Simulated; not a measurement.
# From PBE to G0W0: WSSe/WSSe (bilayer of trigonal-prismatic sheets), part 2 of 3

Aim: the quasiparticle gap of WSSe/WSSe (bilayer of trigonal-prismatic sheets), starting from PBE.

PBE, then G0W0 on it, plane waves, PAW. Known limits of the many-body steps: finite bands, screening cutoff and k mesh; no spin-orbit coupling in G0W0.

So far: Set-up; Relaxing the structure.

### Step 3. Bands along the symmetry lines

Levels along a band path and on the mesh show where this functional puts the band edges.

This step: DFT, PBE, plane waves, PAW; PAW set soft_1.

The cell differs from the one that the last finished run ended in (c 46.300 → 43.400 Å).

Contents of input.yaml:

```yaml
crystal:
  lattice:
    - [3.218727622, 0.0, 0.0]
    - [-1.609363811, 2.7874998886, 0.0]
    - [0.0, 0.0, 43.4]
  atoms:
    - { symbol: W, position: [0.3333333333, 0.6666666667, 0.4232864037] }
    - { symbol: S, position: [0.6666666667, 0.3333333333, 0.4587960503] }
    - { symbol: Se, position: [0.6666666667, 0.3333333333, 0.3836754052] }
    - { symbol: W, position: [0.3333333333, 0.6666666667, 0.5807617583] }
    - { symbol: S, position: [0.6666666667, 0.3333333333, 0.6163245948] }
    - { symbol: Se, position: [0.6666666667, 0.3333333333, 0.541170119] }
  periodic: [true, true, false]
kpoints:
  mp_grid: { grid: [9, 9, 1] }
  band_path:
    path:
      - [0, 0, 0]
      - [0.5, 0, 0]
      - [0.3333333333333, 0.3333333333333, 0]
      - [0, 0, 0]
    npoints: 10
hamiltonian:
  xc: pbe
  pseudopotentials: { kind: paw, paw: { folder: soft_1 } }
scf:
  occupations: { method: fermi_dirac, width: 0.02 }
  n_extra_bands: 6
output:
  eigenvalues: true
  forces: true
  stress: true
  write_density: true
  write_potential: true
  elf: true
  volumetric_format: npy
```

On the command line:

```bash
dft run input.yaml --threads 4 --pin off --max-ram 17510MiB --backend cpu --events-out ev --progress --plain --runs-dir out
```

Numbers of over 12 decimals in the logs are rounded to 6 here.

Log:

```text
[...]
Crystal: 6 atoms, lattice volume = 389.394 Å³
Basis set: ecut = 420 eV, 7717 PW (Γ), exchange–correlation on 48×48×600 points (8 copies of the dense FFT grid, shifted against one another)
Bands: 42, of which v1, the nominal top of the filled ones, is band 36 counted from 1 (35 counted from 0)
Symmetry: 6 space group operations
[...]
k-points: 12 of 81 (time reversal used)
[...]
SCF iter   1: F=—  HF=-33518.933509 eV  |F-HF|=—  |Δ(HF+E_count)|=         —  Δρ=2.18e-2  dr2=3.04e0  ethr=3.10e-3  ⟨swp⟩=14.5  Hψ=3191  notcnv=0
[...]
SCF iter  13: F=-33518.183158 eV  HF=-33518.183158 eV  |F-HF|=1.80e-8  |Δ(HF+E_count)|=   1.34e-7  Δρ=3.24e-6  dr2=7.88e-8  ethr=1.39e-10  ⟨swp⟩=26.6  Hψ=5937  notcnv=0
SCF 1 converged in 13 iterations: F = -33518.183158 eV  dr2 = 7.88e-8
[...]
NSCF: frozen V_eff on 31 k-points
WARN: The input density's exchange-correlation potential varies sharply where the density is thin. Do not read a vacuum level from v_tot or v_xc, or from such a field of the output density. On a cell that repeats whose density bears no net charge and no dipole along the vacuum's axis use v_es (v_loc + v_h of the components); under efield.dipole_correction with no amplitude use v_es + v_field, which holds any external [...]
SCF converged after 13 iterations
Free energy (F): -33518.183158 eV
[...]
Internal energy: -33518.183158 eV  (E = F + TS)
E sigma→0 (E₀):  -33518.183158 eV
Fermi energy:    -4.494559 eV
[...]
--- Forces (eV/Å), atoms counted from 1 ---
  atom   1  W      0.00000000    -0.00000000    -0.05611184
  atom   2  S      0.00000000     0.00000000     0.00718624
  atom   3  Se     0.00000000     0.00000000    -0.12160356
  atom   4  W     -0.00000000    -0.00000000     0.05503592
  atom   5  S      0.00000000     0.00000000     0.11162696
  atom   6  Se     0.00000000     0.00000000     0.00378251
  max |Σ_I F_I| component: 8.38e-5 eV/Å
--- 2D stress c σ (N/m, compression-positive) ---
        4.097891       0.000000       0.000000
        0.000000       4.097891       0.000000
        0.000000       0.000000       0.000000
  P = ½ c Tr σ = 4.0979 N/m
--- Band table (eV; the first three rows and the last of 12) ---
  k-point 0: bands = [... 32 lower, -6.2644, -6.2644, -5.8059, -5.1145, -2.7590, -2.7590, -2.5117, -2.5117, ... 2 higher]
  k-point 1: bands = [... 32 lower, -6.5166, -6.4170, -5.8156, -5.2372, -3.1711, -2.9345, -2.7766, -2.4137, ... 2 higher]
  k-point 2: bands = [... 32 lower, -6.7652, -6.6778, -6.2900, -5.7369, -3.7189, -3.1258, -3.0709, -2.5719, ... 2 higher]
  k-point 11: bands = [... 32 lower, -8.1495, -7.3768, -5.7372, -5.0578, -3.9136, -3.2302, -2.7213, -1.9742, ... 2 higher]
```

Run time: 16 s. Hardware: 4 threads of Arm Neoverse V1, shared host; peak memory 0.91 GiB; 63 s of CPU time.

Numbers from this step:

```yaml
filled_bands: 36
gap: 1.094 eV
valence_top_at: K
conduction_bottom_at: k = (0.167, 0.167, 0.000)
least_direct_gap: 1.144 eV
cell_height: 43.4 Å
thickness_between_outer_atoms: 10.10 Å
ionisation_potential_top_face: 5.766 eV
electron_affinity_top_face: 4.672 eV
```

Over mesh and path the gap is 1.094 eV, from k = (0.333, 0.333, 0.000) to k = (0.167, 0.167, 0.000). The least direct gap found is 1.144 eV, at k = (0.333, 0.333, 0.000). On the 9×9×1 mesh alone the same run gives 1.144 eV, so that mesh misses an edge of PBE: 1.144 − 1.094 = +0.050 eV. The program's warnings for this run: xc potential rough in thin density.

Electronic bands along the path, in eV, zero at the top of the highest nominally filled band:

```tsv
point	band 33	band 34	band 35	band 36	band 37	band 38	band 39	band 40
Γ	-1.21	-1.21	-0.75	-0.06	2.30	2.30	2.55	2.55
M	-1.63	-1.56	-0.95	-0.91	2.08	2.35	2.76	2.95
K	-3.09	-2.32	-0.68	0.00	1.14	1.83	2.34	3.08
Γ	-1.21	-1.21	-0.75	-0.06	2.30	2.30	2.55	2.55
```

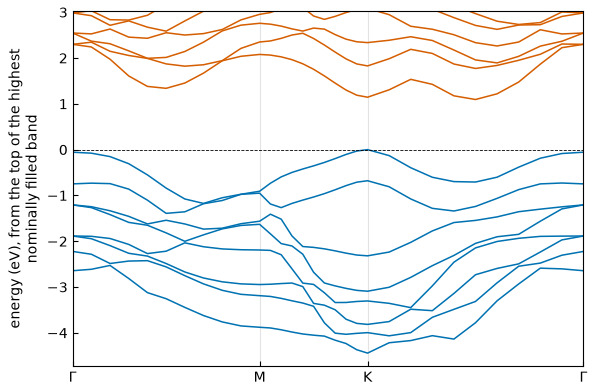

Electronic bands along the path; lines of filled and empty bands in two colours.

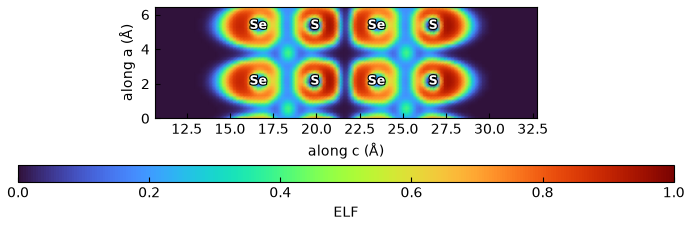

ELF in the ca plane at fractional y = 0.333, with atoms of S and Se within 0.2 Å of it. It is the smooth field of the valence electrons, not physical close to the nuclei. The far vacuum is left out of the map.

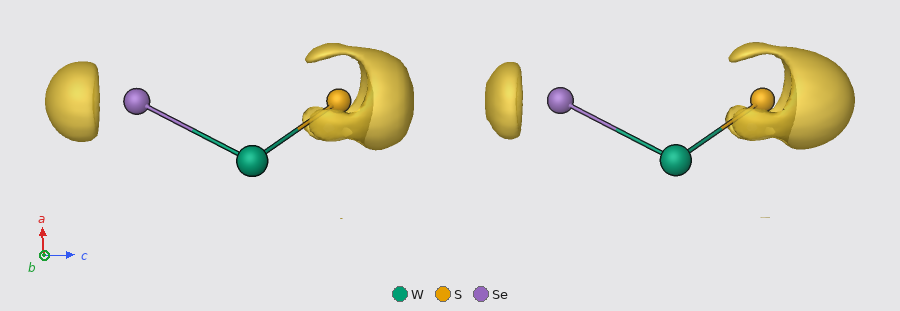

Surface of ELF = 0.85.

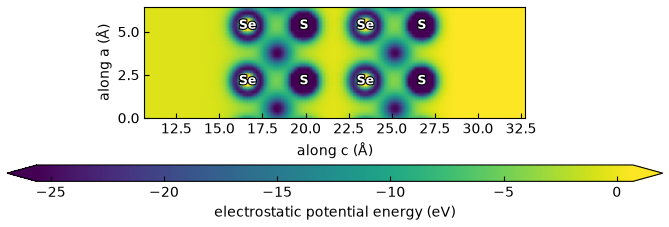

Electrostatic potential energy in the ca plane at fractional y = 0.333, with atoms of S and Se within 0.2 Å of it. With pseudopotentials it is smooth inside the atoms' cores, unlike the true potential. The far vacuum is left out of the map.

### Step 4. One-shot GW

G0W0 replaces the xc potential by a self-energy built once from the orbitals of the start. Levels are corrected in the window of bands that the input names, at points of the mesh.

This step: G0W0 on PBE, plane waves, PAW; PAW set soft_1.

input.yaml, the sections that differ from step 3:

```yaml
kpoints:
  mp_grid: { grid: [6, 6, 1] }
scf:
  occupations: { method: fixed }
  convergence: { dr2_threshold: 1.0e-10 }
gw:
  n_empty_bands: 574
  ecut_chi: 75.0
  qp_bands: [v2, c2]
  qp_kpoints: band_edges
  screening: { model: contour_deformation }
# crystal, hamiltonian: as in step 3
# output: removed
```

Log:

```text
[...]
Crystal: 6 atoms, lattice volume = 389.394 Å³
Basis set: ecut = 420 eV, 7717 PW (Γ)
Bands: 44, of which v1, the nominal top of the filled ones, is band 36 counted from 1 (35 counted from 0)
Symmetry: 6 space group operations
[...]
k-points: 7 of 36 (time reversal used)
[...]
SCF iter   1: F=—  HF=-33518.924373 eV  |F-HF|=—  |Δ(HF+E_count)|=         —  Δρ=2.18e-2  dr2=3.04e0  ethr=3.10e-3  ⟨swp⟩=6.9  Hψ=1523  notcnv=0  defer=36
[...]
SCF iter  19: F=-33518.179307 eV  HF=-33518.179307 eV  |F-HF|=2.18e-10  |Δ(HF+E_count)|=  9.46e-11  Δρ=4.20e-8  dr2=1.66e-11  ethr=1.00e-12  ⟨swp⟩=18.6  Hψ=1617  notcnv=0
SCF 1 converged in 19 iterations: F = -33518.179307 eV  dr2 = 1.66e-11
[...]
WARN: eigensolver did not converge (k=4): 2 band(s) unlocked after 6 eigensolves, warm-restarted (20 sweeps on the last) at ethr=1.15e-11 eV (storage-precision floor; scheduled 1.00e-12 eV) (lowest unlocked band 613, counted from 0; max residual 7.34e-4 eV among the unlocked bands, 7.34e-4 eV over every band; other slots of this pass that fall short are told together in one closing line; warning suppressed until the next SCF loop or pass starts)
G₀W₀ screening: q 1/7
[... further progress lines ...]
SCF converged after 19 iterations
Free energy (F): -33518.179307 eV
[...]
Internal energy: -33518.179307 eV  (E = F + TS)
E sigma→0 (E₀):  -33518.179307 eV
Fermi energy:    -5.057425 eV
[...]
--- Band table (eV; the first three rows and the last of 7) ---
  k-point 0: bands = [... 32 lower, -6.2651, -6.2651, -5.8032, -5.1154, -2.7549, -2.7549, -2.5064 (-2.5064°), -2.5064 (-2.5064°), ... 4 higher]
  k-point 1: bands = [... 32 lower, -6.6867, -6.5643, -5.9868, -5.4388, -3.5406, -3.0253, -2.9527, -2.6369, ... 4 higher]
  k-point 2: bands = [... 32 lower, -6.9679, -6.7685, -6.2944, -6.2201, -3.4634, -3.2180, -2.7848, -2.5433, ... 4 higher]
  k-point 6: bands = [... 32 lower, -8.1460, -7.3773, -5.7316, -5.0574, -3.9093, -3.2311, -2.7171, -1.9746, ... 4 higher]
  ° read free of the cell's end (the report's vacuum.weakly_bound_levels)
--- G₀W₀: contour deformation, 7 samples at zero and on the imaginary axis and 1 off it, 36 q-points, 574 empty bands' worth ---
  eigenvalues of the whole cell's RPA ε∞ on this k-mesh (on a slab, of 1 + 4πα/V) = 1.2434, 5.0376, 5.0376; static W/v taken at q = 0 is 0.353200
  band pass: the eigensolver left bands unlocked in 1 slot; of largest residual, k=4: 1 band unlocked, the lowest band 614 (counted from 1), max residual 4.13e-5 eV over all its bands; `*` marks the rows of those k-points, and any row can be off: every row's sums read bands of every k-point
  bands read: the sum over 610 bands ends inside a degenerate multiplet in 1 slot, whose members it reads at an even weight; the widest, k=0: bands 610 to 611 (counted from 1) at 1/2 each
  gw.qp_kpoints: band_edges: 7 of 7 stored k-points solved, in 1 pass; an edge of the gap read off the rows below is read off those points alone
    ik  band        ε_KS         Σx   Σc(E_QP)       V_xc       Z   E_QP_lin       E_QP  E_QP is
     0    35     -5.8032   -18.2378     1.0326   -17.0111  0.7387    -5.9982    -5.9974  root
     0    36     -5.1154   -18.5285     0.8375   -17.5401  0.7387    -5.2667    -5.2663  root
     0    37     -2.7549   -13.8302    -3.9650   -18.3744  0.7369    -2.1665    -2.1758  root
     0    38     -2.7549   -13.8302    -3.9650   -18.3744  0.7369    -2.1665    -2.1758  root
     1    35     -5.9868   -18.8176     1.3555   -17.2628  0.7392    -6.1870    -6.1862  root
     1    36     -5.4388   -18.8789     1.0925   -17.6288  0.7344    -5.5970    -5.5965  root
     1    37     -3.5406   -12.9337    -3.5749   -16.9477  0.7474    -3.0968    -3.1016  root
     1    38     -3.0253   -13.3768    -3.8725   -17.7583  0.7489    -2.5098    -2.5163  root
     2    35     -6.2944   -19.2198     1.8818   -17.0686  0.7389    -6.5656    -6.5637  root
     2    36     -6.2201   -18.4742     1.4703   -16.7911  0.7260    -6.4339    -6.4329  root
     2    37     -3.4634   -13.4458    -3.8446   -17.7433  0.7412    -3.0052    -3.0105  root
     2    38     -3.2180   -15.3626    -4.0094   -19.9191  0.7308    -2.6621    -2.6710  root
     3    35     -6.0089   -18.6329     1.8965   -16.4360  0.7445    -6.3115    -6.3093  root
     3    36     -5.9673   -17.9597     1.5004   -16.1701  0.7387    -6.2588    -6.2565  root
     3    37     -2.9737   -16.6370    -4.4366   -21.6705  0.7213    -2.3651    -2.3769  root
     3    38     -2.7032   -14.5261    -4.3938   -19.4118  0.7206    -2.2020    -2.2112  root
     4    35     -6.2965   -19.0898     1.7018   -17.1472  0.7387    -6.5386    -6.5372  root *
     4    36     -5.7662   -19.3104     1.3739   -17.7631  0.7318    -5.9403    -5.9396  root *
     4    37     -3.9590   -13.1247    -3.4709   -17.0150  0.7493    -3.5357    -3.5396  root *
     4    38     -3.2851   -13.3264    -3.6092   -17.3801  0.7481    -2.8360    -2.8406  root *
     5    35     -6.2393   -18.6506     1.1001   -17.3689  0.7389    -6.4215    -6.4209  root
     5    36     -5.5670   -18.6385     1.0869   -17.3724  0.7382    -5.7469    -5.7463  root
     5    37     -3.3890   -14.5916    -3.7978   -18.8660  0.7368    -2.9065    -2.9124  root
     5    38     -2.7341   -14.5653    -3.9137   -18.9641  0.7350    -2.2428    -2.2490  root
     6    35     -5.7316   -18.6284     0.5973   -17.8976  0.7418    -5.8654    -5.8651  root
     6    36     -5.0574   -18.6150     0.5905   -17.8932  0.7414    -5.1890    -5.1887  root
     6    37     -3.9093   -15.6333    -3.6486   -19.8030  0.7390    -3.3819    -3.3882  root
     6    38     -3.2311   -15.6364    -3.6478   -19.8097  0.7381    -2.6993    -2.7057  root
```

Wall time 13 min (4 threads); peak memory 7.4 GiB.

This step gave:

| Item | Value |
| --- | --- |
| bands summed | 610 |
| plane waves in the screening matrix | 553 |
| q-points in the mesh | 36 |
| G0W0 gap over the corrected points | 1.649 eV |
| k of the valence top | 0.3333, 0.3333, 0 |
| k of the conduction bottom | 0.1667, 0.1667, 0 |
| starting gap on the mesh | 1.098 eV |
| Z at the valence top | 0.7414 |
| Z at the conduction bottom | 0.7493 |
| least direct G0W0 gap over the corrected points | 1.800 eV |

Over all 7 irreducible mesh points the G0W0 gap is 1.649 eV, from k = (0.333, 0.333, 0.000) to k = (0.167, 0.167, 0.000). The PBE gap of this run on the mesh is 1.098 eV. The two states that bound the G0W0 gap lie that far apart at the start, so the correction of the gap is 1.649 − 1.098 = +0.551 eV. The start of this run differs from the step before in mesh (9×9×1 and 6×6×1). The program's warnings for this run: eigensolver not converged.

Labels follow the order of the start: v1 is the top filled band, c1 the lowest empty one; levels that stay degenerate share a row, the window can cut a multiplet, doubted levels are not marked in this list, bands outside the window were not corrected, and the list may be a part of the corrected levels. Levels before and after the correction, in eV, zero at the valence-band top of each column:

```tsv
	conduction bottom	valence top
Kohn-Sham	1.10	0.00
G0W0	1.65	0.00
```

```tsv
	level	occupation	energy (eV)
Kohn-Sham	(0.167 0.167 0) v2	2	-1.239
Kohn-Sham	(0.167 0.167 0) v1	2	-0.709
Kohn-Sham	(0.167 0.167 0) c1	0	1.098
Kohn-Sham	(0.167 0.167 0) c2	0	1.772
Kohn-Sham	(0.333 0.333 0) v2	2	-0.674
Kohn-Sham	(0.333 0.333 0) v1	2	0.000
Kohn-Sham	(0.333 0.333 0) c1	0	1.148
Kohn-Sham	(0.333 0.333 0) c2	0	1.826
G0W0	(0.167 0.167 0) v2	2	-1.349
G0W0	(0.167 0.167 0) v1	2	-0.751
G0W0	(0.167 0.167 0) c1	0	1.649
G0W0	(0.167 0.167 0) c2	0	2.348
G0W0	(0.333 0.333 0) v2	2	-0.676
G0W0	(0.333 0.333 0) v1	2	0.000
G0W0	(0.333 0.333 0) c1	0	1.800
G0W0	(0.333 0.333 0) c2	0	2.483
```

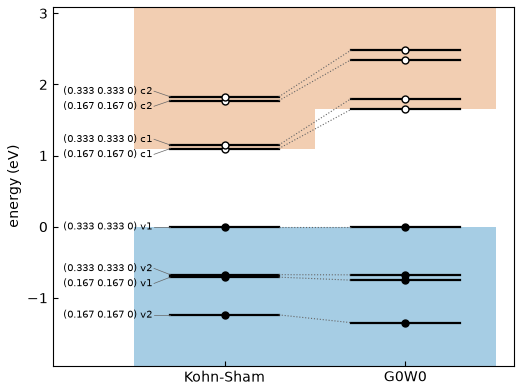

Levels before and after the correction. Shaded: valence and conduction bands. Filled marks are occupied levels, open marks empty ones.

The parts of the quasiparticle energy for the two states that bound the G0W0 gap, in eV on the run's own scale (QP = start + Σx + Σc − Vxc, with Σc at the quasiparticle energy):

```tsv
edge	k	band	start	Σx	Σc	Vxc	Z	QP
valence top	(0.333, 0.333, 0.000)	36	−5.057	−18.615	0.591	−17.893	0.741	−5.189
conduction bottom	(0.167, 0.167, 0.000)	37	−3.959	−13.125	−3.471	−17.015	0.749	−3.540
```

[end of part 2 of 3]

[Paths, hosts, dates, memory and timing lines, banners, echoed tables and standing remarks are left out of the program output.]

[Logs are printed without paths, hosts, clocks, repeated set-up lines and the standing remarks that a program may print on its own settings, such as how far it seeks lower states.]

[Runs of the session that timed out or met a known fault of the program may be left out.]

[Cells called generated may have been cut or substituted from an entry of the Crystallography Open Database or the Materials Project.]

[Hosts, paths, dates, database ids (printed as entryN), source tags and the programs' standing remarks are cut or masked in the printed files.]
